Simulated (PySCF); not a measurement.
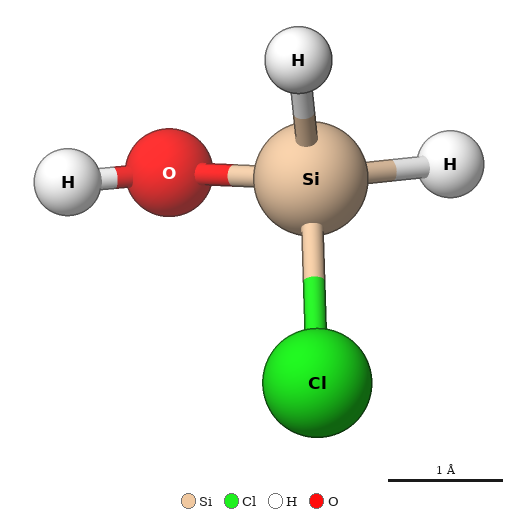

Ball-and-stick drawing of a structure. Every bond is drawn as one stick, whatever its order.

The computed structure is the end point of a PBE0-D4/def2-TZVP optimisation. No frequency run is at hand to confirm it as a minimum.

Describe the molecule.

It has 6 atoms: 1 chlorine, 3 hydrogen, 1 oxygen and 1 silicon (ClH3OSi). The point group is C1. Coordination: 1 Si tetrahedral; 1 O bent.

Timing: a run of the PBE0-D4/def2-TZVP calculation behind this (6 atoms in its input) took 93 s (wall time) on 4 threads of Intel Xeon Platinum 8488C. The host was shared with other jobs.
